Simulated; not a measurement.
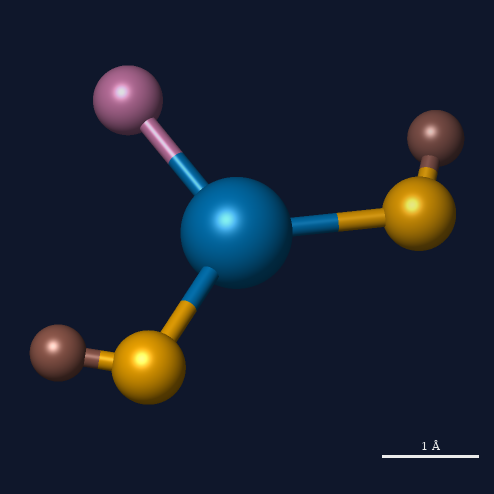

Figure made from data computed with an electronic-structure code.

Rendered structure (ball-and-stick style). Colours: oxygen orange, indium blue, fluorine pink, hydrogen brown.

Description:

It has 6 atoms: 1 fluorine, 2 hydrogen, 1 indium and 2 oxygen (FH₂InO₂). Its SMILES string is `[OH][In]([OH])[F]`. This geometry has C2v symmetry. All atoms lie on one plane. Coordination: 2 O bent; 1 In trigonal planar.

The PBE0-D4/def2-TZVP relaxation behind this (6 atoms in its input) took 23 s of wall time on 2 threads of AMD EPYC 7R13. The host was shared, and the program was a development build.
